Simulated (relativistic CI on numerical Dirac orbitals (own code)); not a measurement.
## Relativistic CI calculation for Co⁴⁺

- system: Co⁴⁺.
- method: charge-transfer multiplet model of a cubic metal-ligand cluster with up to 2 ligand holes, Slater and spin-orbit integrals from Dirac-Coulomb-Breit ions, Slater integrals scaled by 0.7 (relativistic CI on numerical Dirac orbitals, in-house)

**Summary**

| quantity | value |
| --- | --- |
| outcome | converged |
| hardware | 1 CPU thread, shared host |
| CPU time | 4.1 s |

**Input file**
```
cluster ion=Co4+ d5 ligand_holes=2 slater_scale=0.7
Delta=-1.1 Udd=6.1 Upd=7.5 tenDq=0.8 tenDqL=1.5 Veg=1.45 Vt2g=-0.74 red=0.9
spectrum xas L2,3 T=300 lorentz=0.4 gauss=0.3
```

Launched within a batch (the task file carries these settings):
```bash
python <driver script> task.json out
```

The program writes its results to a structured record and prints no log; tables and figures of this report are taken from that record.

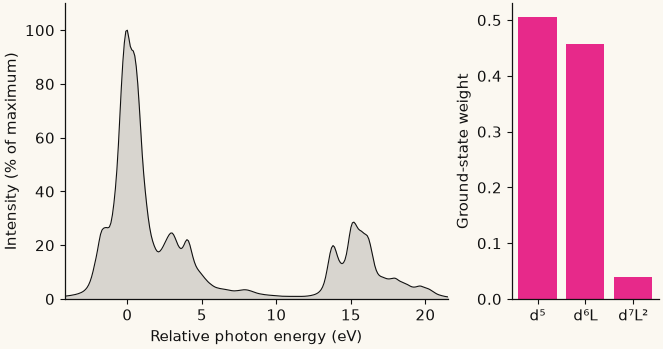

*L₂,₃ X-ray absorption of nominal Co⁴⁺ (d⁵) with Δ = −1.1, U_dd = 6.1, U_pd = 7.5, 10Dq = 0.8 (ligand 1.5), V(eg) = 1.45, V(t2g) = −0.74 eV, final-state hopping scaled by 0.9. Charge-transfer multiplet model of a cubic metal–ligand cluster, up to 2 ligand holes (L), atomic integrals computed for Dirac–Coulomb–Breit ions and scaled by 0.7, 300 K, Voigt broadening (Lorentzian 0.4 eV, Gaussian 0.3 eV). Energies are counted from the highest peak in the lower part of the range.*

The main maxima lie at 0.0 eV (100), 3.0 eV (25), 4.0 eV (22), 13.8 eV (20) and 15.2 eV (29), heights in % of the largest. The features below about 12 eV belong to the L₃ edge, those above mostly to the L₂ edge. The ground state is 50 % d⁵, 46 % d⁶L and 4 % d⁷L², with 5.53 d electrons and S = 2.49.
